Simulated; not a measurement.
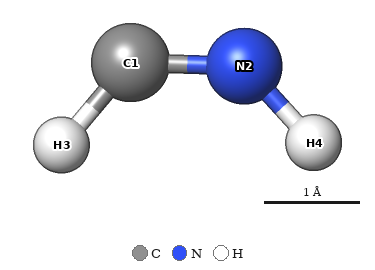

The structure as given in the input (ball-and-stick view, seen on its broad side; atoms are numbered from 1 in the order of the input).

# CH₂N: a changed input and its effect

System: CH₂N, multiplicity 2, SMILES [CH]=N.
Method of run A: UKS PBE-D4/def2-TZVPP.

The geometry: displaced from a GFN2-xTB structure. Text and figures count atoms from 1; the logs count them from 0 in places.

**Input, run A**
```yaml
crystal:
  periodic: [false, false, false]
  atoms:
    - {symbol: C, position_ang: [0.427600, -0.117800, 0.557100]}
    - {symbol: N, position_ang: [0.248100, 0.626300, -0.365700]}
    - {symbol: H, position_ang: [-0.158500, -1.058900, 0.809900]}
    - {symbol: H, position_ang: [-0.543800, 0.741700, -1.103000]}
basis:
  gaussian: {orbitals: def2-TZVPP}
magnetization: {spin_polarized: true, initial_magnetization: 1}
hamiltonian: {xc: pbe, dispersion: d4}
output: {forces: true}
```

Hardware: 4 CPU threads, shared host.

**Output (run A)**
```
Functional definition: PBE
  parameter kappa = 0.804
  parameter beta = 0.06672455060314922
  exchange = pbe_x(kappa = kappa, mu = beta*pi^2/3)
  correlation = pbe_c(beta = beta)
453 factors; their error is unknown
mean field evaluation 1: about -2548.5641 eV, gradient 3.8e1 eV
mean field evaluation 2: about -2532.6389 eV, gradient 6.7e1 eV
mean field evaluation 4: about -2554.4335 eV, gradient 5.3e0 eV
mean field evaluation 8: about -2554.5699 eV, gradient 4.0e-2 eV
mean field evaluation 16: about -2554.5627 eV, gradient 6.9e-5 eV
mean field -2554.56272227 eV, -93.8784484985 hartree, gradient 6.9e-5 eV, S^2 0.753256; 0 other end points of the search recorded, 0 dependent functions left out
the calculation of the forces begins
reference -2554.56275373 eV, -93.8784496547 hartree; 8, 7 occupied and 82, 83 virtual orbitals, 453 factors
Total energy: -2554.58989424 eV, -93.8794470500 hartree
Atom 0 at     0.427600    -0.117800     0.557100 Å, force    -0.525320    -2.044696     0.914527 eV/Å
Atom 1 at     0.248100     0.626300    -0.365700 Å, force    -1.077959     2.103043    -2.383886 eV/Å
Atom 2 at    -0.158500    -1.058900     0.809900 Å, force     0.392956     0.490967     0.218661 eV/Å
Atom 3 at    -0.543800     0.741700    -1.103000 Å, force     1.210322    -0.549314     1.250698 eV/Å
Dipole moment:    -0.356519    -0.158237    -0.163471 e Å
```

The input of run B differs as follows (lines with − go, lines with + come):
```diff
-hamiltonian: {xc: pbe, dispersion: d4}
-output: {forces: true}
+hamiltonian: {xc: pbe0, dispersion: d4}
+output: {forces: true, orbitals: {seedname: orbitals}}
```

Predict how the results change.

The total energies belong to different models, so their difference says nothing on which is more stable or more accurate. The largest force goes from 3.357 to 2.953 eV/Å. The dipole moment goes from 2.03 to 2.10 D.

**Output (run B)**
```
Functional definition: PBE0
  parameter a = 0.25
  parameter kappa = 0.804
  parameter beta = 0.06672455060314922
  exchange = (1 - a)*pbe_x(kappa = kappa, mu = beta*pi^2/3) + a*exact_x
  correlation = pbe_c(beta = beta)
453 factors; their error is unknown
mean field evaluation 1: about -2550.6912 eV, gradient 3.1e1 eV
mean field evaluation 2: about -2547.1662 eV, gradient 4.1e1 eV
mean field evaluation 4: about -2554.5160 eV, gradient 1.8e0 eV
mean field evaluation 8: about -2554.5334 eV, gradient 6.0e-2 eV
mean field evaluation 16: about -2554.5401 eV, gradient 6.2e-5 eV
mean field -2554.54007811 eV, -93.8776163409 hartree, gradient 6.2e-5 eV, S^2 0.756008; 0 other end points of the search recorded, 0 dependent functions left out
the calculation of the forces begins
reference -2554.54010058 eV, -93.8776171669 hartree; 8, 7 occupied and 82, 83 virtual orbitals, 453 factors
Total energy: -2554.56208506 eV, -93.8784250817 hartree
Atom 0 at     0.427600    -0.117800     0.557100 Å, force    -0.883397    -1.769547     0.238800 eV/Å
Atom 1 at     0.248100     0.626300    -0.365700 Å, force    -1.242965     1.708804    -2.062634 eV/Å
Atom 2 at    -0.158500    -1.058900     0.809900 Å, force     0.548699     0.727907     0.176658 eV/Å
Atom 3 at    -0.543800     0.741700    -1.103000 Å, force     1.577662    -0.667163     1.647175 eV/Å
Dipole moment:    -0.368610    -0.177809    -0.154553 e Å
```

**The two runs side by side**

| quantity | run A | run B |
| --- | --- | --- |
| outcome | converged | converged |
| total energy (hartree) | −93.879447 | −93.878425 |
| dipole moment (D) | 2.03 | 2.10 |
| ⟨S²⟩ | 0.753 | 0.756 |
| largest force (eV/Å) | 3.357 | 2.953 |
| basis functions | 90 | 90 |
| HOMO (eV) | – | −5.86 |
| LUMO (eV) | – | −1.73 |

Time and hardware: two timed runs behind this (inputs of 4 atoms) took 0.3 s of wall time each, on 4 threads (processor not recorded). Among them: PBE-D4/def2-TZVPP, 0.3 s. The program was a development build.
